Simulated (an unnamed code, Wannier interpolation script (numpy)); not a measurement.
**1T MoBrI monolayer: anisotropy of the anomalous Hall effect**

The moments of 1T MoBrI monolayer are set along different axes. Does the Hall vector follow them, and does its size change?

Method: PBE, plane waves, spinors with spin–orbit coupling; Wannier interpolation on the unnamed code's states.

## Step 1: Starting point

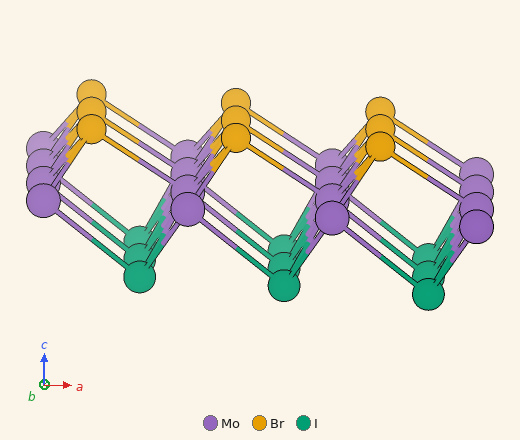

The starting structure, seen nearly edge on (molybdenum purple, bromine orange, iodine teal). 3×3×1 cells are drawn. Some periodic images of atoms are drawn too.

The cell holds 3 atoms: 1 Mo, 1 Br and 1 I. Cell: a = 3.890 Å, b = 3.890 Å, c = 16.260 Å, α = 90.0°, β = 90.0°, γ = 120.0°. own sheet built from covalent radii, 13 A of vacuum; start for a relaxation. Vacuum lies along c.

 

## Step 2: Coarse relaxation

The built sheet is only a guess, so atoms and in-plane cell are relaxed first, cheaply: no spin–orbit coupling and a coarse mesh. The height of the cell is held.

input.yaml reads:

```yaml
crystal:
  lattice:
    - [3.88962, 0.0, 0.0]
    - [-1.94481, 3.36851, 0.0]
    - [0.0, 0.0, 16.26]
  atoms:
    - { symbol: Mo, position: [0.0, 0.0, 0.50650316], spin: 2.0 }
    - { symbol: Br, position: [0.33333333, 0.66666667, 0.59704182] }
    - { symbol: I, position: [0.66666667, 0.33333333, 0.39645503] }
magnetization:
  spin_polarized: true
kpoints:
  mp_grid: { grid: [5, 5, 1] }
scf:
  occupations: { method: fermi_dirac, width: 0.05 }
  max_iter: 100
hamiltonian:
  xc: pbe
relax:
  adjacent_minimum: "off"
  f_tol: 0.05
  max_steps: 40
  cell: { fix: [c, alpha, beta] }
```

The run is started by

```sh
$ dft run input.yaml --threads 4 --pin off --max-ram 10240MiB --backend cpu --events-out ev --progress --plain --runs-dir out
```

Numbers of over 12 decimals in the logs are rounded to 6 here.

What it wrote:

```text
Engine: dft, aarch64-unknown-linux-gnu
Pseudopotentials: kind: paw
Pseudopotential: Mo, paw, valence charge 14, recommended cutoff 420 eV (normal), Mo.paw
Pseudopotential: Br, paw, valence charge 7, recommended cutoff 420 eV (normal), Br.paw
Pseudopotential: I, paw, valence charge 17, recommended cutoff 420 eV (normal), I.paw
Functional definition: PBE
[...]
F+E_penalty+E_count = -15251.78381470 eV   max|allowed force component| = 1.005e-2 eV/Å   (the final SCF, on the basis selected at the relaxed cell)
  cell:  # Å, volume = 212.0456 Å³
    - [3.880512, 0, 0]
    - [-1.940256, 3.360622, 0]
    - [0, 0, 16.26]
  atoms:
    - { symbol: Mo, position: [-1.794123727097841e-18, 0, 0.503155] }
    - { symbol: Br, position: [0.333333, 0.666667, 0.594478] }
    - { symbol: I, position: [0.666667, 0.333333, 0.402367] }
[key lines of the parts left out:]
SCF converged after 7 iterations
Magnetization: 2.0000 μB (20.0000 up, 18.0000 down)
Free energy (F): -15251.783815 eV
Fermi energy:    1.658701 eV
P = ⅓ Tr σ = 0.0312 GPa (0.312 kbar)
```

Elapsed: 8.4 s, on 4 threads of Arm Neoverse V2, shared host; peak memory 0.5 GiB; 29 s of CPU time.

Relaxation path:

```tsv
step	energy less that of the first step (eV)	largest force component (eV/Å)	pressure (GPa)	volume (Å³)
1	0.0000	0.6926	-1.01	213.04
2	-0.0148	0.6082	1.09	211.43
3	-0.0531	0.1957	-0.03	211.51
4	-0.0554	0.1090	0.03	211.51
5	-0.0564	0.0100	0.03	212.05
6*	-0.0563	0.0101	0.03	212.05
```

Relaxation steps marked * repeat the geometry before them on a plane-wave basis chosen anew for their cell, so energy and pressure can jump there.

The run keeps the 6 symmetry operations that it works with, so distortions that break them were not tested.

```tsv
cell as run	before	after	change
a (Å)	3.890	3.881	-0.2 %
b (Å)	3.890	3.881	-0.2 %
```

The atoms that moved most (Å, along periodic axes as changes of fractional coordinates times the final cell, across vacuum about the mean position):

```tsv
atom	dx	dy	dz	length
I3	0.000	0.000	0.096	0.096
Mo1	0.000	0.000	-0.054	0.054
Br2	0.000	0.000	-0.042	0.042
```

Final coordinates:

```
Mo Br I
1.0
     3.88051    0.00000    0.00000
    -1.94026    3.36062    0.00000
     0.00000    0.00000   16.26000
Mo Br I
1 1 1
Direct
  0.00000 0.00000 0.50316
  0.33333 0.66667 0.59448
  0.66667 0.33333 0.40237
```

## Step 3: Relaxation

A finer mesh and a tighter force limit carry the relaxation on; a new start also renews the basis for the changed cell.

input.yaml, the sections that differ from step 2:

```yaml
crystal:
  lattice:
    - [3.8805120685, 0.0, 0.0]
    - [-1.9402560342, 3.360622031, 0.0]
    - [0.0, 0.0, 16.26]
  atoms:
    - { symbol: Mo, position: [0.0, 0.0, 0.5031553605], spin: 2.0 }
    - { symbol: Br, position: [0.3333333333, 0.6666666667, 0.5944777054] }
    - { symbol: I, position: [0.6666666667, 0.3333333333, 0.4023669441] }
kpoints:
  mp_grid: { grid: [7, 7, 1] }
relax:
  adjacent_minimum: "off"
  f_tol: 0.01
  max_steps: 60
  cell: { fix: [c, alpha, beta] }
# magnetization, scf, hamiltonian: as in step 2
```

What it wrote:

```text
[...]
Crystal: 3 atoms, lattice volume = 212.046 Å³
Basis set: ecut = 420 eV, 4183 PW (Γ), exchange–correlation on 54×54×240 points (8 copies of the dense FFT grid, shifted against one another)
Bands: 24, of which v1, the nominal top of the filled ones, is band 19 counted from 1 (18 counted from 0)
Symmetry: 6 space group operations
[...]
P = ⅓ Tr σ = -0.0024 GPa (-0.024 kbar)
--- Relaxed structure (4 steps of the walk, 4 accepted, 1 SCFs on fresh bases) ---
[...]
cell:  # Å, volume = 211.6616 Å³
    - [3.876997, -2.8841309399027272e-11, 0]
    - [-1.938498, 3.357578, 0]
    - [0, 0, 16.26]
  atoms:
    - { symbol: Mo, position: [0, 0, 0.502685] }
    - { symbol: Br, position: [0.333333, 0.666667, 0.595180] }
    - { symbol: I, position: [0.666667, 0.333333, 0.402136] }
[key lines of the parts left out:]
SCF converged after 8 iterations
Magnetization: 2.0000 μB (20.0000 up, 18.0000 down)
Free energy (F): -15251.798132 eV
Fermi energy:    1.659881 eV
```

Run time: 11 s. Hardware: 4 threads; peak memory 0.51 GiB.

The steps of the relaxation:

```tsv
step	energy less that of the first step (eV)	largest force component (eV/Å)	pressure (GPa)	volume (Å³)
1	0.0000	0.0728	0.04	212.05
2	-0.0003	0.0487	-0.09	211.64
3	-0.0004	0.0492	0.06	211.52
4	-0.0006	0.0019	0.00	211.66
5*	-0.0006	0.0020	0.00	211.66
```

Relaxation steps marked * repeat the geometry before them on a plane-wave basis chosen anew for their cell, so energy and pressure can jump there.

The run keeps the 6 symmetry operations that it works with, so distortions that break them were not tested.

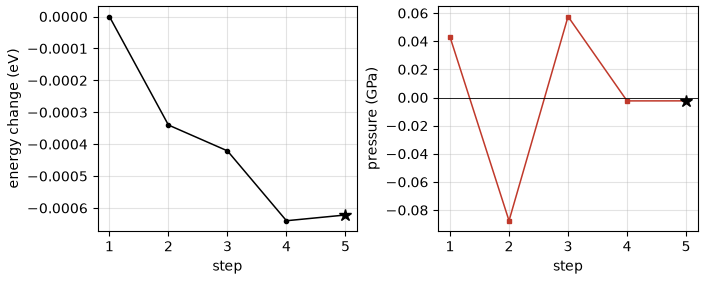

Energy and pressure along the relaxation. Stars mark steps on a basis chosen anew.

```tsv
cell as run	before	after	change
a (Å)	3.881	3.877	-0.1 %
b (Å)	3.881	3.877	-0.1 %
```

The atoms that moved most (Å, along periodic axes as changes of fractional coordinates times the final cell, across vacuum about the mean position):

```tsv
atom	dx	dy	dz	length
Br2	0.000	0.000	0.011	0.011
Mo1	0.000	0.000	-0.008	0.008
```

Final coordinates:

```cif
data_structure
_symmetry_space_group_name_H-M 'P 1'
_symmetry_Int_Tables_number 1
_cell_length_a 3.8770
_cell_length_b 3.8770
_cell_length_c 16.2600
_cell_angle_alpha 90.000
_cell_angle_beta 90.000
_cell_angle_gamma 120.000
_cell_volume 211.66
loop_
_atom_site_label
_atom_site_type_symbol
_atom_site_fract_x
_atom_site_fract_y
_atom_site_fract_z
_atom_site_occupancy
Mo1 Mo 0.00000 0.00000 0.50268 1
Br2 Br 0.33333 0.66667 0.59518 1
I3 I 0.66667 0.33333 0.40214 1
```

The relaxations use PAW potentials, the runs below norm-conserving ones.

## Step 4: Self-consistent run, the unnamed code

Without spin–orbit coupling the anomalous Hall conductivity of a collinear magnet vanishes, so the run uses two-component states. It also sets the energy scale for the windows of the Wannier step. With the coupling on, the direction of the moments lowers the symmetry and decides which components may be finite. A path through the zone is solved too, as a test for the model.

Starting order: parallel moments, majority spin along (0.00, 0.00, 1.00).

input.yaml reads:

```yaml
crystal:
  lattice:
    - [3.8769968771, 0.0, 0.0]
    - [-1.9384984385, 3.357577786, 0.0]
    - [0.0, 0.0, 16.26]
  atoms:
    - { symbol: Mo, position: [0.0, 0.0, 0.5026846394], spin: 2.0, spin_axis: [0.0, 0.0, 1.0] }
    - { symbol: Br, position: [0.3333333333, 0.6666666667, 0.5951797753] }
    - { symbol: I, position: [0.6666666667, 0.3333333333, 0.4021355953] }
kpoints:
  mp_grid: { grid: [6, 6, 1] }
  band_path:
    path:
      - [0.0, 0.0, 0.0]
      - [0.5, 0.0, 0.0]
      - [0.3333333333, 0.3333333333, 0.0]
      - [0.0, 0.0, 0.0]
    npoints: 15
scf:
  occupations: { method: fermi_dirac, width: 0.05 }
  n_extra_bands: 10
  max_iter: 120
hamiltonian:
  xc: pbe
  pseudopotentials: { kind: nc_fr }
magnetization:
  noncollinear: true
  spin_orbit: true
basis:
  ecutwfc: 870.0
output:
  write_bands: true
  eigenvalues: true
checkpoint:
  write: ck
```

What it wrote:

```text
Warning: basis.ecutwfc = 870 eV is below the records' recommended 1088.45545 eV, and the density's cutoff is lower with it unless basis.ecutrho_ratio is high enough to keep the records' density cutoff: compare with a run at a higher cutoff
[...]
Crystal: 3 atoms, lattice volume = 211.662 Å³
Basis set: ecut = 870 eV, 12319 PW (Γ)
[...]
k-point 0: bands = [... 24 lower, -0.2825, -0.2799, 0.1211, 0.9757, 0.9844, 1.3521, 2.3810, 2.6557, ... 6 higher]
  k-point 1: bands = [... 24 lower, -0.2997, 0.1773, 0.4812, 0.9001, 1.4624, 1.7146, 1.9206, 2.4232, ... 6 higher]
  k-point 2: bands = [... 24 lower, -0.5697, 0.4924, 0.5374, 0.7784, 2.0167, 2.2026, 2.3421, 2.5158, ... 6 higher]
  k-point 9: bands = [... 24 lower, 0.1539, 0.4439, 0.7180, 1.6589, 1.9395, 1.9558, 2.1484, 2.6867, ... 6 higher]
[key lines of the parts left out:]
SCF converged after 15 iterations
Magnetization: |M| = 1.9933 μB,  M = (+0.0000, +0.0000, +1.9933) μB
Free energy (F): -2692.390994 eV
Fermi energy:    1.312278 eV
```

It took 64 s on 4 threads; peak memory 1.9 GiB.

Read from the output:

* Fermi energy: 1.312 eV
* magnetization: 1.993 μB

The run ends ferromagnetic, in the typed pattern.

The cutoff lies under the one recommended for these potentials, to save time; total energies need not be converged at it.

## Step 5: Topological invariants

The run restarts from the converged density, follows the filled states over planes of the zone, and reads parities where the symmetry of the state allows it.

input.yaml, the sections that differ from step 4:

```yaml
kpoints:
  mp_grid: { grid: [6, 6, 1] }
checkpoint:
  read: ck
output:
  topological_invariants: true
# crystal, scf, hamiltonian, magnetization, basis: as in step 4
```

What it wrote:

```text
[...]
Crystal: 3 atoms, lattice volume = 211.662 Å³
Basis set: ecut = 870 eV, 12319 PW (Γ)
Bands: 38, of which v1, the nominal top of the filled ones, is band 28 counted from 1 (27 counted from 0)
Symmetry: 3 space group operations + 3 with time reversal
[...]
k-points: 10 of 36 (time reversal used)
[...]
smallest direct gap kept (no minimum is searched for): 0.0058 eV, known to 8.6e-4 eV, at k = (0.1940, 0.9030, 0.0000) in reciprocal vectors
  plane       C
  k3 = 0      –   in a cell that reaches it, or an image of one, bands 28 and 29 are not found separated: smallest gap kept 0.0058 eV, known to 8.6e-4 eV, at k = (0.1940, 0.9030, 0.0000) in reciprocal vectors
[key lines of the parts left out:]
Converged-ψ floor refinement (derivative, response, wavefunction or occupation consumer): ⟨swp⟩=9.0  Hψ=1866  notcnv=0
SCF converged after 3 iterations
Magnetization: |M| = 1.9933 μB,  M = (+0.0000, +0.0000, +1.9933) μB
Free energy (F): -2692.390994 eV
Fermi energy:    1.312270 eV
```

The job ended after 61 s (4 threads; peak memory 2.7 GiB).

Planes of the zone:

```tsv
normal	place	result
b3	centre	bands touch or are unresolved
```

The lowest 28 bands and the next ones touch, or come too close for this mesh to tell, so no index of the whole zone is read.

## Step 6: The Wannier set

The dense sums are done on a tight-binding model made from this coarse mesh. The frozen window covers the Fermi energy, where the model has to be best; the outer window reaches high to give the trial orbitals states to project on.

Trial orbitals: Mo 5s, Mo 4d, Br 4s, Br 4p, I 5s and I 5p (28 spinor functions). The windows are counted from the Fermi energy of the run before: outer to 10.0 eV above it, frozen to 2.0 eV.

input.yaml, the sections that differ from step 5:

```yaml
checkpoint:
  read: ck
  post_process_only: true
output:
  wannier:
    kmesh: [4, 4, 1]
    projections:
      - { species: Mo, l: s, shell: 5 }
      - { species: Mo, l: d, shell: 4 }
      - { species: Br, l: s, shell: 4 }
      - { species: Br, l: p, shell: 4 }
      - { species: I, l: s, shell: 5 }
      - { species: I, l: p, shell: 5 }
    seedname: w
    disentanglement:
      window: [-15.72, 11.31]
      frozen_window: [-15.72, 3.27]
      conv_tol: 1.0e-07
      mix: 1.0
    minimise: true
    conv_tol: 1.0e-05
    max_iter: 1500
    write_tb: true
    ahc: { kmesh: [16, 16, 1], sigma_tolerance_s_per_cm: 50.0 }
# crystal, kpoints, scf, hamiltonian, magnetization, basis: as in step 5
```

What it wrote:

```text
[...]
Crystal: 3 atoms, lattice volume = 211.662 Å³
Basis set: ecut = 870 eV, 12319 PW (Γ)
Bands: 38, of which v1, the nominal top of the filled ones, is band 28 counted from 1 (27 counted from 0)
Symmetry: 3 space group operations + 3 with time reversal
[...]
k-points: 10 of 36 (time reversal used)
Projection manifold: j_resolved (fully-relativistic pseudo-atomic orbitals)
[...]
WARN: <dir> 316 periodic images of 316 elements of H(R) lie 4.88e-4 to 1.95e-3 Å beyond their element's nearest image, near the 9.77e-4 Å window within which an element is shared among its images; whether they share it moves the interpolated H(k) by 1.1e-1 eV (Frobenius norm, root mean square over the Brillouin zone); at the model's own mesh points H(k) does not change
[key lines of the parts left out:]
Magnetization: |M| = 1.9933 μB,  M = (+0.0000, +0.0000, +1.9933) μB
Free energy (F): -2692.390994 eV
Fermi energy:    1.312278 eV
```

Run time: 90 s. Hardware: 4 threads; peak memory 2.3 GiB.

Read from the output:

| Property | Result |
| --- | --- |
| gauge-invariant spread | 37.49 Å² |
| total spread | 43.89 Å² |
| line searches of the spread | 53 |
| subspace iterations | 89 |
| mean miss of frozen states between mesh points | 0.008249 eV |

The run warns that some states missed the solver's threshold; the test on the path below shows whether that reached the model.

[end of part 1 of 2]

[Logs and program files are shortened in this print: banners, set-up blocks, solver, clock and traceback lines can be left out without a mark of their own.]

[Logs are printed without paths, hosts, clocks, repeated set-up lines and the standing remarks that a program may print on its own settings, such as how far it seeks lower states.]

[Hosts, paths, dates, database ids (printed as entryN), source tags and the programs' standing remarks are cut or masked in the printed files.]

[Where a cell is said to come from a database of computed structures, the database is the Materials Project.]

[Lattice constants of own cells that a recipe calls measured were typed without a cited source.]
